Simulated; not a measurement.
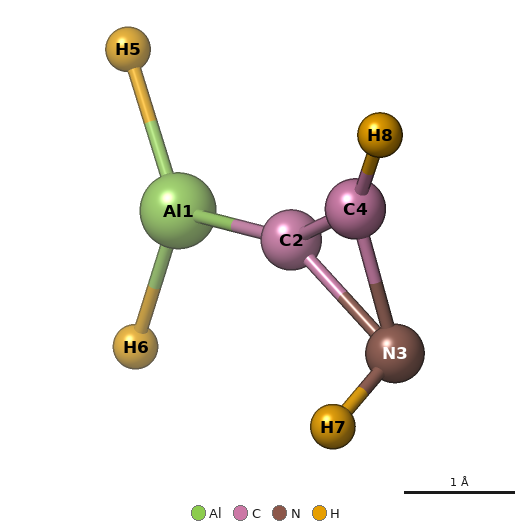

Orthographic view. Depth is shown by fading: the farther an atom, the more it takes the colour of the background. Computed geometry: PBE0-D4/def2-TZVP optimisation. No frequency run is at hand to confirm it as a minimum.

Write a Z-matrix (Å, degrees) in the order of the atom numbers, with these reference atoms: 2 to 1; 3 to 2, 1; 4 to 2, 3, 1; 5 to 1, 2, 4; 6 to 1, 5, 2; 7 to 3, 4, 2; 8 to 4, 2, 3.

```
Al 
C    1   1.906
N    2   1.583   1   142.7
C    2   1.291   3    58.6   1  -175.8
H    1   1.582   2   117.3   4     6.4
H    1   1.580   5   123.3   2   178.4
H    3   1.024   4   109.0   2   -99.7
H    4   1.079   2   151.7   3   178.5
```

Timing: the PBE0-D4/def2-TZVP run behind this (8 atoms in its input) took 25 s of wall time on 2 threads of Intel Xeon Platinum 8488C. The host was shared, and the program was a development build.
